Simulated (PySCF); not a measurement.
NMR shielding calculation, with input and output: C$_{2}$H$_{2}$BrSi (charge −1)

The run: NMR shielding calculation of C$_{2}$H$_{2}$BrSi, charge −1. Method and program: GIAO PBE0/pcSseg-1 NMR shielding, non-relativistic, IEF-PCM tetrahydrofuran (PySCF 2.14.0).

The geometry comes from this level: GFN2-xTB, coordinate held. Figures and captions count atoms from 1; the log counts them from 0 in places.

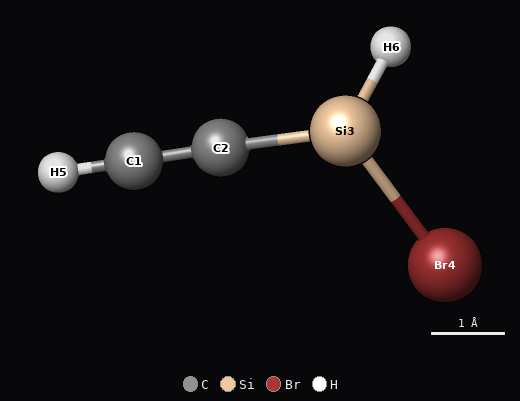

Fig. 1: The structure as given in the input (ball-and-stick view, seen on its broad side; atoms are numbered from 1 in the order of the input). Bond lengths as drawn: Br–Si 2.42 Å, C–C 1.21 Å, C–H 1.06 Å, C–Si 1.84 Å and H–Si 1.49 Å.

Input file:
```
{"job": {"kind": "nmr", "xc": "PBE0", "basis": "pcSseg-1", "solvent": "tetrahydrofuran", "every": 1, "pop": false}, "charge": -1, "multiplicity": 1}
C      1.813946     0.081371    -0.171470
C      0.623235    -0.095121    -0.055522
Si    -1.066782    -0.160300     0.677463
Br    -2.488133     1.433289    -0.467059
H      2.850740     0.215569    -0.325631
H     -1.704043    -1.457313     0.327008
```

The first line tells a small driver script what to run in PySCF; the rest is the geometry in Å.

Machine: 1 CPU thread, shared host.

Launch command:
```bash
OMP_NUM_THREADS=1 python <driver script> task.json out
```

The program's output:
```
coarse grid: 29048 points
cycle   1  E = -2940.2751312635  dE = -1.112e+00  |g| = 7.421e-01  |ddm| = 2.540e+00
cycle   2  E = -2940.2802677156  dE = -5.136e-03  |g| = 4.501e-01  |ddm| = 9.390e-01
cycle   3  E = -2940.3126104685  dE = -3.234e-02  |g| = 2.082e-01  |ddm| = 5.901e-01
cycle   4  E = -2940.3227782169  dE = -1.017e-02  |g| = 7.255e-02  |ddm| = 2.135e-01
cycle   5  E = -2940.3240477600  dE = -1.270e-03  |g| = 1.541e-02  |ddm| = 6.983e-02
cycle   6  E = -2940.3241170549  dE = -6.929e-05  |g| = 1.351e-03  |ddm| = 2.013e-02
cycle   7  E = -2940.3241176694  dE = -6.145e-07  |g| = 4.850e-04  |ddm| = 3.092e-03
final grid: 58160 points
cycle   8  E = -2940.3241252268  dE = -6.633e-08  |g| = 3.926e-04  |ddm| = 2.052e-03
cycle   9  E = -2940.3241252403  dE = -1.353e-08  |g| = 3.195e-04  |ddm| = 9.160e-04
cycle  10  E = -2940.3241252691  dE = -2.877e-08  |g| = 4.602e-05  |ddm| = 4.750e-04
cycle  11  E = -2940.3241252696  dE = -5.448e-10  |g| = 1.499e-05  |ddm| = 5.398e-05
```

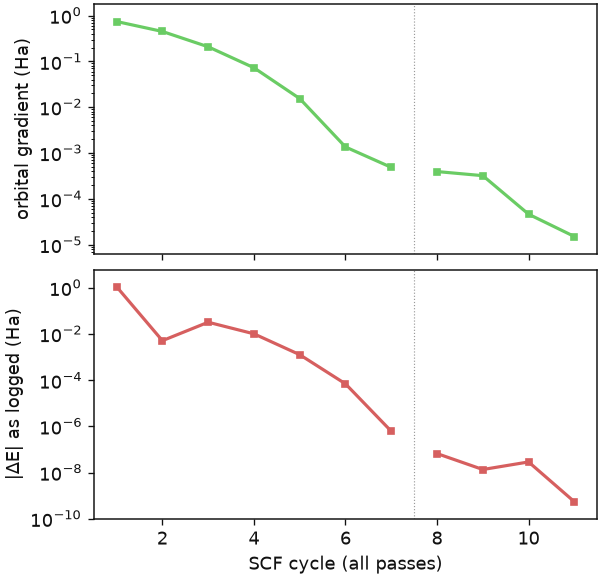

Fig. 2: Convergence of the self-consistent field: orbital gradient and size of the energy change against the SCF cycle. The dotted line marks the change from a coarse to the final integration grid. The first 7 cycles use a coarse grid, the final grid takes over at cycle 8, and the field converges after 11 cycles in all.

```
converged SCF energy = -2940.3241252696

GIAO shielding tensors (ppm)
atom      isotropic    diamagn.    paramagn.     s11        s22        s33       span
  0 C       55.823     260.006    -204.183      2.419     25.827    139.222    136.804
  1 C       83.048     261.993    -178.945    -33.210    -15.845    298.199    331.409
  2 Si     291.451     876.961    -585.510      6.214    390.792    477.347    471.132
  3 Br    2943.472    3125.490    -182.018   2452.849   2930.308   3447.258    994.409
  4 H       26.776      32.485      -5.709     24.209     24.696     31.424      7.215
  5 H       24.660      28.638      -3.978     19.946     24.134     29.900      9.953
```

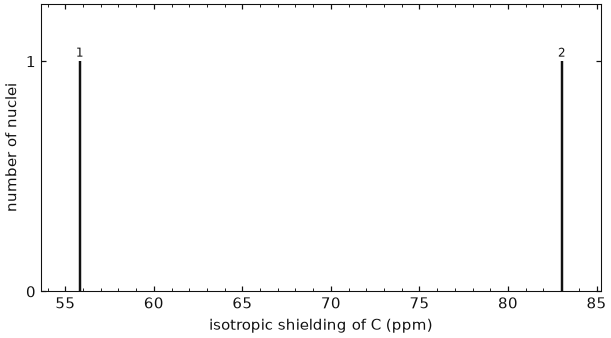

Fig. 3: Isotropic shieldings of the carbon nuclei in this fixed geometry, labelled by atom number; shielding grows to the right, so chemical shift grows to the left. The least shielded is C1 (55.8 ppm), the most shielded C2 (83.0 ppm).

Key numbers:

- outcome: converged
- total energy: −2940.324125 hartree
- HOMO: −3.95 eV
- LUMO: 0.23 eV
- isotropic shielding, C: 55.8 to 83.0 ppm
- isotropic shielding, Si: 291.5 ppm
- isotropic shielding, Br: 2943.5 ppm
- isotropic shielding, H: 24.7 to 26.8 ppm
- wall time: 4.1 s
- peak memory: 0.57 GiB

Remarks:

Spin–orbit coupling is left out, which matters for the heavy atoms.

Hardware: one thread of Arm Neoverse V2. The machine was shared with other jobs.
